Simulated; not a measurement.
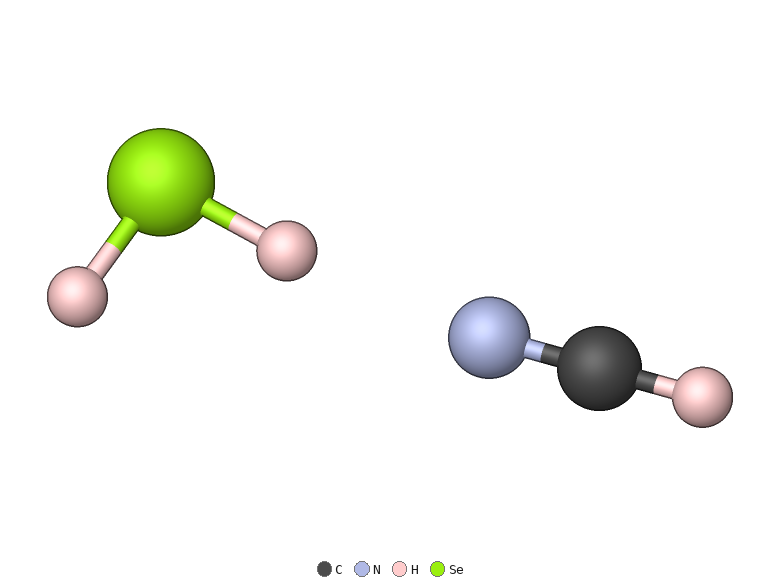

Geometry: a pair of rigid molecules at a changed separation. Properties computed with RKS PBE0-D4/def2-TZVPPD.

Q: Give the HOMO–LUMO gap at this level.

A: 6.36 eV.

Q: Give the HOMO energy (Kohn–Sham orbital) at this level.

A: −6.58 eV.

The PBE0-D4/def2-TZVPPD run behind this (6 atoms in its input) took 2.7 s of wall time on 2 threads of Intel Xeon Platinum 8559C. The host was shared, so the time is rough. The program was a development build.
